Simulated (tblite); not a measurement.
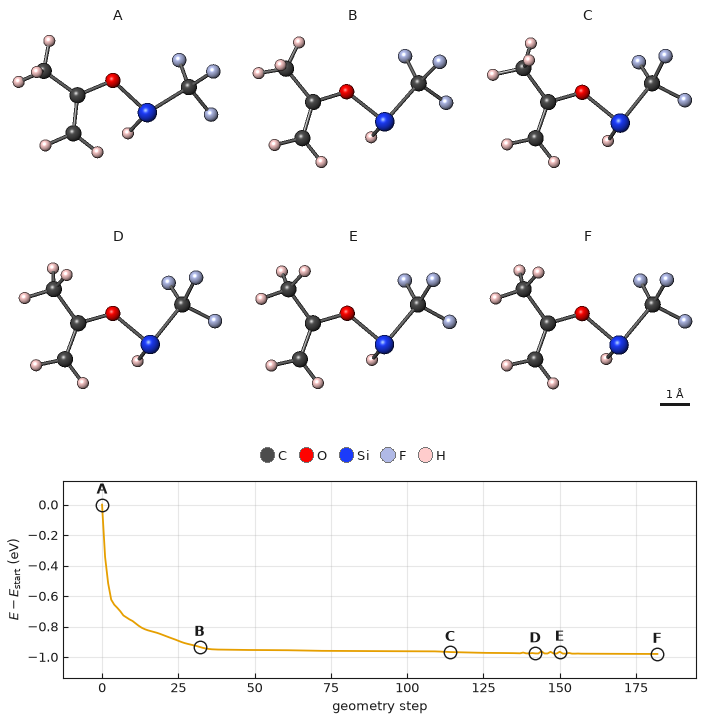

Frames of a relaxation of C4H6F3OSi (charge −1), marked on the history of the run. The picture is a ball-and-stick view, seen at a tilt.

These are results of GFN2-xTB geometry optimisation, gas phase (tblite 0.8.0), not measurements. 

**What happens along the run?**

Over 182 geometry steps the energy falls by 0.980 eV. The largest move after the best rigid fit is that of an H atom, 1.35 Å. Largest moves by element: H 1.35 Å, F 0.74 Å, O 0.45 Å, Si 0.42 Å, C 0.37 Å. Among the contacts that change: C–Si 1.850 → 1.968 Å, C–O 1.396 → 1.312 Å, O–Si 1.760 → 1.720 Å, C–C 1.473 → 1.512 Å. Bond angles that change, for instance: O–Si–C 111.9° → 93.6°, C–Si–H 107.2° → 94.4°, C–C–O 123.1° → 113.1°. Among other motions, groups turn about C–C by about 50°, C–O by about 20°. Cost: 1.1 s on 1 thread of Arm Neoverse V2, on a shared host. From step 0 to 32: H atoms move most (0.53 Å), energy −0.934 eV. From step 32 to 114: an H atom moves most (0.50 Å), energy −0.033 eV. From step 114 to 142: H atoms move most (0.38 Å), energy −0.009 eV. From step 142 to 150: an H atom moves most (0.26 Å), energy +0.011 eV. From step 150 to 182: H atoms move most (0.10 Å), energy −0.014 eV.

```csv
step,"E − E(0), eV"
0,0.0000
1,-0.3436
2,-0.5161
3,-0.6233
4,-0.6564
5,-0.6771
6,-0.6999
7,-0.7271
8,-0.7402
9,-0.7530
10,-0.7635
19,-0.8479
28,-0.9133
37,-0.9503
46,-0.9531
55,-0.9543
64,-0.9569
73,-0.9594
82,-0.9601
91,-0.9613
101,-0.9618
110,-0.9632
119,-0.9698
128,-0.9731
137,-0.9755
146,-0.9766
155,-0.9777
164,-0.9788
173,-0.9792
182,-0.9796
```
